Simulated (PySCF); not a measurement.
Frequency calculation of C4H6N2

- system: C4H6N2, SMILES Cn1ccnc1
- method: PBE0/pcSseg-1 displacements along normal modes, gas phase (PySCF 2.14.0)

The input sets isotopic masses.

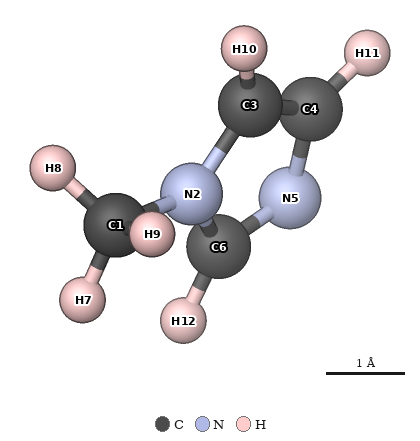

*The structure as given in the input (ball-and-stick view, seen at a tilt; atoms are numbered from 1 in the order of the input).*

### Input
```
{"job": {"xc": "PBE0", "basis": "pcSseg-1", "grid": 2, "temperatures": [100, 400], "kind": "vib", "mass_numbers": [12, 14, 12, 12, 14, 12, 1, 1, 1, 1, 1, 1]}, "charge": 0, "multiplicity": 1}
C     -1.670008     0.128715     0.014652
N     -0.239798    -0.054777    -0.001956
C      0.709779     0.933154    -0.057866
C      1.914519     0.282630    -0.052934
N      1.731024    -1.069993     0.004086
C      0.432848    -1.235307     0.033206
H     -2.152174    -0.850155     0.068276
H     -2.008304     0.634238    -0.896020
H     -1.976667     0.716036     0.886564
H      0.443507     1.980691    -0.094869
H      2.905760     0.718380    -0.087436
H     -0.085690    -2.186355     0.080188
```

The first line tells a small driver script what to run in PySCF; the rest is the geometry in Å.

Run as:
```bash
OMP_NUM_THREADS=1 python <driver script> task.json out
```

### Log
```
mode    cm-1    km/mol   phi_rrr   E(+)/cm-1  E(-)/cm-1
  1     76.01     0.11      15.4     198.92     199.25
  2    222.74     1.46      -0.5      40.97      41.06
  3    359.18     0.53     -12.0      64.52      65.35
  4    638.22     7.76       0.1     114.92     114.90
  5    683.22    18.70       0.0     123.04     123.05
  6    694.56     3.62     -71.2     122.50     127.62
  7    735.29    33.36      -0.3     137.45     137.51
  8    822.35    30.12       1.4     151.76     151.64
  9    880.68     2.40      -0.5     161.48     161.57
 10    921.80    10.34       1.0     165.95     165.89
 11   1059.11    10.07      79.5     193.57     187.87
 12   1082.94    10.38      32.8     196.55     194.15
 13   1098.57    13.61      10.1     198.88     198.15
 14   1144.28     0.00      -0.6     206.63     206.64
 15   1162.50    20.45    -168.4     203.43     215.57
 16   1269.57     5.01      -6.5     228.92     229.36
 17   1328.59    29.47     -74.5     236.68     242.02
 18   1409.08     1.80      92.5     257.06     250.42
 19   1431.41     1.92    -161.0     252.02     263.63
 20   1449.55     9.40    -100.6     257.58     264.82
 21   1476.35    13.13      -0.9     265.77     265.85
 22   1510.02    11.14     -61.9     269.62     274.10
 23   1563.10     2.98    -181.8     275.06     288.15
 24   1568.97    73.24      61.4     284.71     280.30
 25   3060.32    39.66   -1095.2     513.31     592.07
 26   3137.20    10.26      -6.4     567.48     567.92
 27   3169.37     4.11   -1335.2     526.44     622.32
 28   3251.76     1.35    1866.8     657.54     523.55
 29   3256.35     3.37   -1347.1     541.58     638.30
 30   3284.87     0.67   -1620.9     537.00     653.44
```

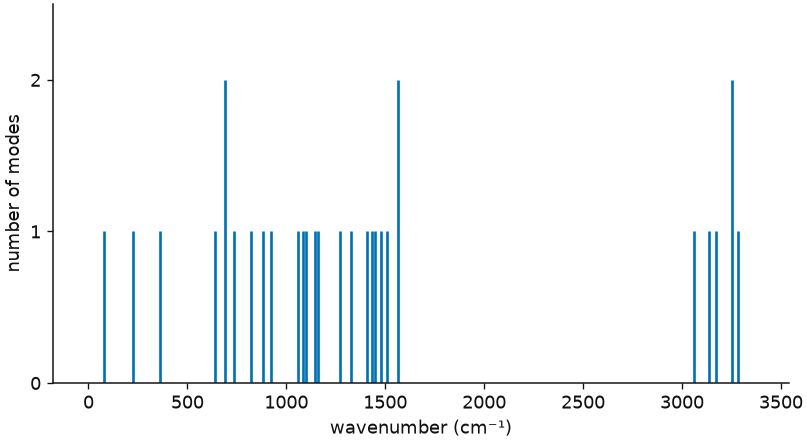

*Harmonic vibrational wavenumbers from the force constants; neighbouring modes closer than 15 cm⁻¹ are counted in one stick.*

30 modes from 76 to 3285 cm⁻¹, none imaginary.

### Results in brief

| quantity | value |
| --- | --- |
| outcome | converged |
| wavenumbers, lowest and highest | 76 and 3285 cm⁻¹ |
| hardware | 1 CPU thread, shared host |
| wall time | 8.4 min |
| peak memory | 0.65 GiB |

Hardware used: one thread of AMD EPYC 9R45. The machine was shared with other jobs.
